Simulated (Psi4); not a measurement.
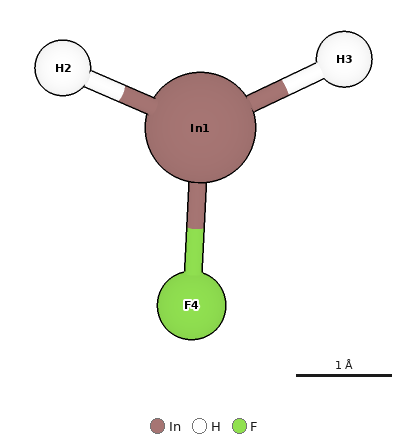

The input geometry (ball-and-stick view, seen at a tilt; atoms are numbered from 1 in the order of the input). Sticks mark near contacts. Bond lengths as drawn: F–In 1.95 Å and H–In 1.69 Å.

**InH2F: field calculation**

- system: InH2F
- method: CCD/def2-SVPD, RHF, core potentials def2, in an applied electric field (Psi4 1.11)

The geometry comes from this level: GFN2-xTB.

The input (input.inp)
```
memory 1600 mb

molecule {
  0 1
  In
  H 1 R2
  H 1 R3 2 A3
  F 1 R4 3 A4 2 D4

  R2 = 1.692897
  R3 = 1.691399
  A3 = 131.09329
  R4 = 1.945759
  A4 = 114.52878
  D4 = -179.96108
  symmetry c1
  no_reorient
  no_com
}

set num_frozen_docc 5
set cc_type df
set scf_type df
set perturb_h true
set perturb_with dipole
set perturb_dipole [0.0, 0.005, 0.0]
set level_shift 0.3
set maxiter 60

energy("ccd/def2-SVPD")
```

Run on 1 thread of Intel Xeon (Granite Rapids), 12 GiB of memory available, shared host.

Launch command:
```bash
psi4 input.inp input.out -n 1
```

Log
```
Psi4 1.11 release

    For method 'CCD', SCF Algorithm Type (re)set to DISK_DF.

   => Loading Basis Set <=

    Name: DEF2-SVPD
    Role: ORBITAL
    Keyword: BASIS

    !!!  WARNING: ECP capability is in beta. Please check occupations closely.  !!!

         ---------------------------------------------------------
                                   SCF
                              RHF Reference
                        1 Threads,   1525 MiB Core
         ---------------------------------------------------------

  ==> Geometry <==

    Molecular point group: c1
    Full point group: C1

    Geometry (in Angstrom), charge = 0, multiplicity = 1:

       Center              X                  Y                   Z               Mass
    ------------   -----------------  -----------------  -----------------  -----------------
         IN          -0.000168074946     0.238274752392     0.107949432243   114.903878776000
         H           -0.000168074946     0.238274752392     1.800846432243     1.007825032230
         H           -0.000168074946     1.512981326313    -1.003785125824     1.007825032230
         F            0.001034362908    -1.534005396586    -0.695169309764    18.998403162730

  Running in c1 symmetry.

  Rotational constants: A =      3.52482  B =      0.26499  C =      0.24646 [cm^-1]
  Rotational constants: A = 105671.45336  B =   7944.21934  C =   7388.74482 [MHz]
  Nuclear repulsion =   67.751758192387655

  Charge       = 0
  Multiplicity = 1
  Electrons    = 32
  Nalpha       = 16
  Nbeta        = 16

  ==> Algorithm <==

  SCF Algorithm Type is DISK_DF.
  DIIS enabled.
  MOM disabled.
  Fractional occupation disabled.
  Guess Type is SAD.
  Energy threshold   = 1.00e-08
  Density threshold  = 1.00e-08
  Integral threshold = 1.00e-12

  ==> Primary Basis <==

  Basis Set: DEF2-SVPD
    Blend: DEF2-SVPD
    Number of shells: 29
    Number of basis functions: 71
    Number of Cartesian functions: 76
    Spherical Harmonics?: true
    Max angular momentum: 2

  Core potential: DEF2-SVPD
    Number of shells: 4
    Number of ECP primitives: 18
    Number of ECP core electrons: 28
    Max angular momentum: 3

   => Loading Basis Set <=

    Name: (DEF2-SVPD AUX)
    Role: JKFIT
    Keyword: DF_BASIS_SCF

  ==> Integral Setup <==

  ==> DiskDFJK: Density-Fitted J/K Matrices <==

    J tasked:                  Yes
    K tasked:                  Yes
    wK tasked:                  No
    Integrals threads:           1
    Memory [MiB]:             1144
    Algorithm:                Core
    Integral Cache:           SAVE
    Schwarz Cutoff:          1E-12
    Fitting Condition:       1E-10

   => Auxiliary Basis Set <=

  Basis Set: (DEF2-SVPD AUX)
    Blend: DEF2-UNIVERSAL-JKFIT
    Number of shells: 83
    Number of basis functions: 331
    Number of Cartesian functions: 442
    Spherical Harmonics?: true
    Max angular momentum: 5

  Perturbing V by 0.005000 mu(y).
  Minimum eigenvalue in the overlap matrix is 3.2294019466E-03.
  Reciprocal condition number of the overlap matrix is 6.0868083390E-04.
    Using symmetric orthogonalization.

  ==> Pre-Iterations <==

  SCF Guess: Superposition of Atomic Densities via on-the-fly atomic UHF (no occupation information).

   -------------------------
    Irrep   Nso     Nmo
   -------------------------
     A         71      71
   -------------------------
    Total      71      71
   -------------------------

  ==> Iterations <==

                           Total Energy        Delta E     RMS |[F,P]|

   @DF-RHF iter SAD:  -288.26474704232828   -2.88265e+02   0.00000e+00
   @DF-RHF iter   1:  -289.65546817040831   -1.39072e+00   6.44347e-03 ADIIS/DIIS
   @DF-RHF iter   2:  -289.69876824703562   -4.33001e-02   4.70320e-03 ADIIS/DIIS
   @DF-RHF iter   3:  -289.73251224299975   -3.37440e-02   3.47239e-04 ADIIS/DIIS
   @DF-RHF iter   4:  -289.73277190162719   -2.59659e-04   9.23015e-05 DIIS
   @DF-RHF iter   5:  -289.73280864334748   -3.67417e-05   2.22322e-05 DIIS
   @DF-RHF iter   6:  -289.73281245684791   -3.81350e-06   5.29499e-06 DIIS
   @DF-RHF iter   7:  -289.73281269133577   -2.34488e-07   8.08301e-07 DIIS
   @DF-RHF iter   8:  -289.73281269616984   -4.83408e-09   1.61624e-07 DIIS
   @DF-RHF iter   9:  -289.73281269637232   -2.02476e-10   4.08556e-08 DIIS
   @DF-RHF iter  10:  -289.73281269638505   -1.27329e-11   6.86767e-09 DIIS
  Energy and wave function converged.

  ==> Post-Iterations <==

    Orbital Energies [Eh]
    ---------------------

    Doubly Occupied:

       1A    -26.200306     2A     -5.414810     3A     -3.677076
       4A     -3.667892     5A     -3.667291     6A     -1.445406
       7A     -1.064237     8A     -1.059590     9A     -1.056530
      10A     -1.055065    11A     -1.050422    12A     -0.612956
      13A     -0.563749    14A     -0.556385    15A     -0.510563
      16A     -0.438100

    Virtual:

      17A      0.016367    18A      0.040631    19A      0.065363
      20A      0.082972    21A      0.112309    22A      0.115615
      23A      0.120493    24A      0.140401    25A      0.148636
      26A      0.200604    27A      0.255151    28A      0.259864
      29A      0.268009    30A      0.297688    31A      0.330540
      32A      0.339737    33A      0.369579    34A      0.375923
      35A      0.389025    36A      0.393213    37A      0.436340
      38A      0.526251    39A      0.591742    40A      0.603448
      41A      0.611590    42A      0.623045    43A      0.699122
      44A      0.702943    45A      0.786160    46A      0.840869
      47A      0.843886    48A      0.952879    49A      0.974866
      50A      1.019732    51A      1.093188    52A      1.114064
      53A      1.786015    54A      1.817166    55A      1.898771
      56A      1.924035    57A      1.930039    58A      2.008671
      59A      2.105444    60A      2.161279    61A      2.226283
      62A      2.363706    63A      3.797159    64A      3.800967
      65A      3.823089    66A      3.836824    67A      3.860736
      68A     16.468811    69A     17.749664    70A     17.994620
      71A     61.675377

    Final Occupation by Irrep:
              A
    DOCC [    16 ]
    NA   [    16 ]
    NB   [    16 ]

  @DF-RHF Final Energy:  -289.73281269638505

   => Energetics <=

    Nuclear Repulsion Energy =             67.7517581923876548
    One-Electron Energy =                -610.8883855487099481
    Two-Electron Energy =                 253.4038146599372112
    Total Energy =                       -289.7328126963850536

Computation Completed

Properties will be evaluated at   0.000000,   0.000000,   0.000000 [a0]

Properties computed using the SCF density matrix

 Multipole Moments:

 ------------------------------------------------------------------------------------
     Multipole            Electronic (a.u.)      Nuclear  (a.u.)        Total (a.u.)
 ------------------------------------------------------------------------------------

 L = 1.  Multiply by 2.5417464519 to convert [e a0] to [Debye]
 Dipole X            :         -0.0115593            0.0102868           -0.0012725
 Dipole Y            :         14.2691389          -13.3245018            0.9446371
 Dipole Z            :          6.5405937           -6.0329968            0.5075969
 Magnitude           :                                                    1.0723784

 ------------------------------------------------------------------------------------

	total time  =          1 seconds =       0.02 minutes
  Constructing Basis Sets for DFOCC...

   => Loading Basis Set <=

    Name: (DEF2-SVPD AUX)
    Role: JKFIT
    Keyword: DF_BASIS_SCF

   => Loading Basis Set <=

    Name: (DEF2-SVPD AUX)
    Role: RIFIT
    Keyword: DF_BASIS_CC

  Module DFOCC Options:
  ----------------------------------------------------------------------------
  ACTIVE                        => (empty)
  BASIS_RELATIVISTIC            => (empty)
  BENCH                         => (empty)
  CC_DIIS_MAX_VECS              => (empty)
  CC_DIIS_MIN_VECS              => (empty)
  CC_LAMBDA                     => (empty)
  CC_MAXITER                    => (empty)
  CC_TYPE                       => DF              !
  CHOLESKY                      => FALSE           !
  CHOLESKY_TOLERANCE            => (empty)
  CI_TYPE                       => (empty)
  COMPUT_S2                     => (empty)
  CUBEPROP_BASIS_FUNCTIONS      => (empty)
  CUBEPROP_FILEPATH             => (empty)
  CUBEPROP_ISOCONTOUR_THRESHOLD => (empty)
  CUBEPROP_ORBITALS             => (empty)
  CUBEPROP_TASKS                => (empty)
  CUBIC_BASIS_TOLERANCE         => (empty)
  CUBIC_BLOCK_MAX_POINTS        => (empty)
  CUBIC_GRID_OVERAGE            => (empty)
  CUBIC_GRID_SPACING            => (empty)
  CUTOFF                        => (empty)
  DDX                           => (empty)
  DEBUG                         => (empty)
  DERTYPE                       => (empty)
  DF_BASIS_CC                   => (empty)
  DIE_IF_NOT_CONVERGED          => (empty)
  DKH_ORDER                     => (empty)
  DOCC                          => (empty)
  DO_DIIS                       => (empty)
  DO_LEVEL_SHIFT                => (empty)
  DO_SCS                        => FALSE           !
  DO_SOS                        => FALSE           !
  E3_SCALE                      => (empty)
  EKT_IP                        => (empty)
  EXTERNAL_POTENTIAL_SYMMETRY   => (empty)
  E_CONVERGENCE                 => 1e-06           !
  FREEZE_CORE                   => (empty)
  FREEZE_CORE_POLICY            => (empty)
  FROZEN_DOCC                   => (empty)
  FROZEN_UOCC                   => (empty)
  HESS_TYPE                     => (empty)
  INTEGRAL_CUTOFF               => (empty)
  INTEGRAL_PACKAGE              => (empty)
  LEVEL_SHIFT                   => 0.3             !
  LINEQ_SOLVER                  => (empty)
  LITERAL_CFOUR                 => (empty)
  LS_THC_BASIS_TOLERANCE        => (empty)
  LS_THC_DF                     => (empty)
  LS_THC_PRUNING_SCHEME         => (empty)
  LS_THC_RADIAL_POINTS          => (empty)
  LS_THC_SPHERICAL_POINTS       => (empty)
  LS_THC_S_EPSILON              => (empty)
  LS_THC_WEIGHTS_TOLERANCE      => (empty)
  MAT_NUM_COLUMN_PRINT          => (empty)
  MAX_MOGRAD_CONVERGENCE        => (empty)
  MAX_RADIAL_MOMENT             => (empty)
  MBIS_D_CONVERGENCE            => (empty)
  MBIS_MAXITER                  => (empty)
  MBIS_PRUNING_SCHEME           => (empty)
  MBIS_RADIAL_POINTS            => (empty)
  MBIS_SPHERICAL_POINTS         => (empty)
  MOLDEN_WITH_VIRTUAL           => (empty)
  MOLDEN_WRITE                  => (empty)
  MO_DIIS_NUM_VECS              => (empty)
  MO_MAXITER                    => (empty)
  MO_STEP_MAX                   => (empty)
  MP2_AMP_TYPE                  => (empty)
  MP2_OS_SCALE                  => (empty)
  MP2_SOS_SCALE                 => (empty)
  MP2_SOS_SCALE2                => (empty)
  MP2_SS_SCALE                  => (empty)
  MP2_TYPE                      => (empty)
  MP_TYPE                       => (empty)
  NAT_ORBS                      => FALSE           !
  NUM_FROZEN_DOCC               => 5               !
  NUM_FROZEN_UOCC               => (empty)
  NUM_GPUS                      => (empty)
  OCC_ORBS_PRINT                => (empty)
  OEPROP                        => (empty)
  OO_SCALE                      => (empty)
  OPT_METHOD                    => (empty)
  ORBITAL_OPTIMIZER_PACKAGE     => (empty)
  ORB_OPT                       => FALSE           !
  ORB_RESP_SOLVER               => (empty)
  ORTH_TYPE                     => (empty)
  PARENT_SYMMETRY               => (empty)
  PCG_BETA_TYPE                 => (empty)
  PCG_CONVERGENCE               => (empty)
  PCG_MAXITER                   => (empty)
  PCM                           => (empty)
  PE                            => (empty)
  PPL_TYPE                      => (empty)
  PRINT                         => (empty)
  PRINT_NOONS                   => (empty)
  PROPERTIES                    => (empty)
  PROPERTIES_ORIGIN             => (empty)
  PUREAM                        => (empty)
  QCHF                          => (empty)
  QC_MODULE                     => (empty)
  RAS1                          => (empty)
  RAS2                          => (empty)
  RAS3                          => (empty)
  RAS4                          => (empty)
  READ_SCF_3INDEX               => (empty)
  REGULARIZATION                => (empty)
  REG_PARAM                     => (empty)
  RELATIVISTIC                  => (empty)
  REMP_A                        => (empty)
  RESTRICTED_DOCC               => (empty)
  RESTRICTED_UOCC               => (empty)
  RMS_MOGRAD_CONVERGENCE        => (empty)
  R_CONVERGENCE                 => (empty)
  SCF_TYPE                      => DISK_DF         !
  SCREENING                     => (empty)
  SCS_TYPE                      => (empty)
  SOCC                          => (empty)
  SOS_TYPE                      => (empty)
  TRIPLES_IABC_TYPE             => (empty)
  WFN                           => (empty)
  WFN_TYPE                      => DF-CCD          !
  WRITER_FILE_LABEL             => (empty)
  ZORA_BASIS_TOLERANCE          => (empty)
  ZORA_NR_DEBUG                 => (empty)
  ZORA_PRUNING_SCHEME           => (empty)
  ZORA_RADIAL_POINTS            => (empty)
  ZORA_SPHERICAL_POINTS         => (empty)

	For this residual convergence, default PCG convergence is:     1.00e-07
	For this energy convergence, default residual convergence is:     3.16e-07

 ==============================================================================
 ==============================================================================
 ==============================================================================

                       DF-CCD

 ==============================================================================
 ==============================================================================
 ==============================================================================

	MO spaces...

	 FC   OCC   VIR   FV
	----------------------
	  5   11    55    0

	Number of basis functions in the DF-CC basis: 240

	Total memory requirement for DF+CC int:     18.04 MB
	Memory for high mem Wabef algorithm   :     33.23 MB
	I will use the HIGH_MEM Wabef algorithm!

	Computing DF-MP2 energy ...
	=======================================================================
	Nuclear Repulsion Energy (a.u.)    :    67.75175819238764
	DF-HF Energy (a.u.)                :  -289.73281269638505
	REF Energy (a.u.)                  :  -289.73281269638505
	DF-MP2 Correlation Energy (a.u.)   :    -0.30448462893966
	DF-MP2 Total Energy (a.u.)         :  -290.03729732532469
	=======================================================================

 ==============================================================================
 ================ Performing DF-CCD iterations... =============================
 ==============================================================================

  Iter       E_corr                  DE                 T2 RMS
  ----   ----------------      ----------------       ----------
   1      -0.3083805508         -0.0038959219         8.04e-05
   2      -0.3160945961         -0.0077140453         2.64e-05
   3      -0.3169264461         -0.0008318500         7.91e-06
   4      -0.3168975504          0.0000288956         2.06e-06
   5      -0.3169068114         -0.0000092609         7.68e-07
   6      -0.3169120721         -0.0000052608         2.31e-07
   7      -0.3169092419          0.0000028303         8.56e-08
   8      -0.3169102623         -0.0000010204         3.35e-08
   9      -0.3169104215         -0.0000001592         1.03e-08

 ==============================================================================
 ===================== DF-CCD ITERATIONS ARE CONVERGED ========================
 ==============================================================================

	=======================================================================
	================ CCD FINAL RESULTS ====================================
	=======================================================================
	Nuclear Repulsion Energy (a.u.)    :    67.75175819238764
	SCF Energy (a.u.)                  :  -289.73281269638505
	REF Energy (a.u.)                  :  -289.73281269638505
	DF-CCD Correlation Energy (a.u.)   :    -0.31691042152085
	DF-CCD Total Energy (a.u.)         :  -290.04972311790590
	=======================================================================

	total time  =          2 seconds =       0.03 minutes

    Psi4 run time: 0:00:03.70
```

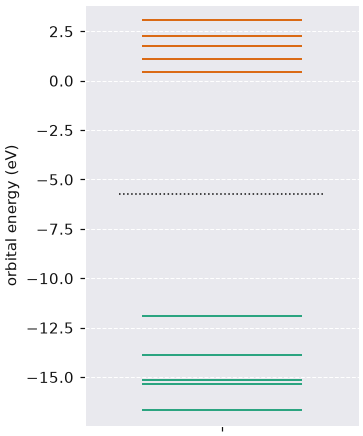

Orbital energies near the frontier (SCF reference); the dotted line parts filled from empty levels, and levels within 0.02 eV of each other stand side by side. Highest filled −11.92 eV, lowest empty 0.45 eV, 12.37 eV apart.

Summary

```json
{"quantity": "outcome", "value": "converged"}
{"quantity": "total energy", "value": "−290.049723 hartree"}
{"quantity": "SCF energy", "value": "−289.732813 hartree"}
{"quantity": "MP2 energy", "value": "−290.037297 hartree"}
{"quantity": "correlation energy", "value": "−0.316910 hartree"}
{"quantity": "basis functions", "value": "71"}
{"quantity": "HOMO of the SCF reference", "value": "−11.92 eV"}
{"quantity": "LUMO of the SCF reference", "value": "0.45 eV"}
{"quantity": "wall time", "value": "5.1 s"}
{"quantity": "peak memory", "value": "0.24 GiB"}
```

Remarks

Settings noted for this run: level_shift set to 0.3.
